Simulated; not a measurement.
```sh
dft run in.yaml --threads 2 --pin off --events-out ev --progress --plain --max-ram 4352MiB
```

```yaml
crystal:
  periodic: [false, false, false]
  atoms:
    - {symbol: B, position_ang: [-1.004492, 0.306886, -0.538617]}
    - {symbol: N, position_ang: [0.059970, 0.515665, 0.334006]}
    - {symbol: Zn, position_ang: [1.363403, -0.766994, 0.532640]}
    - {symbol: H, position_ang: [-1.053705, -0.727642, -1.158962]}
    - {symbol: H, position_ang: [-1.866753, 1.131978, -0.682810]}
    - {symbol: H, position_ang: [0.078406, 1.388160, 0.840809]}
    - {symbol: H, position_ang: [2.423170, -1.848053, 0.672935]}
basis:
  gaussian: {orbitals: def2-TZVPP}
hamiltonian: {xc: pbe, dispersion: d4}
```

What structure does this define?

It has 7 atoms: 1 boron, 4 hydrogen, 1 nitrogen and 1 zinc (BH4NZn). Its SMILES string is `B[NH][ZnH]`. Among its groups: B–H bond. This geometry has Cs symmetry. All atoms lie on one plane. Coordination: 1 B trigonal planar; 1 N trigonal planar; 1 Zn linear.

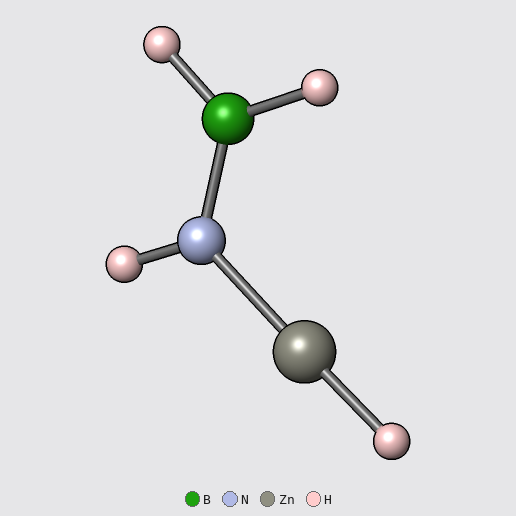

The PBE-D4/def2-TZVPP run behind this (7 atoms in its input) needed 2.2 s of wall time on 2 threads of Arm Neoverse V1. The host was shared, and the program was a development build.
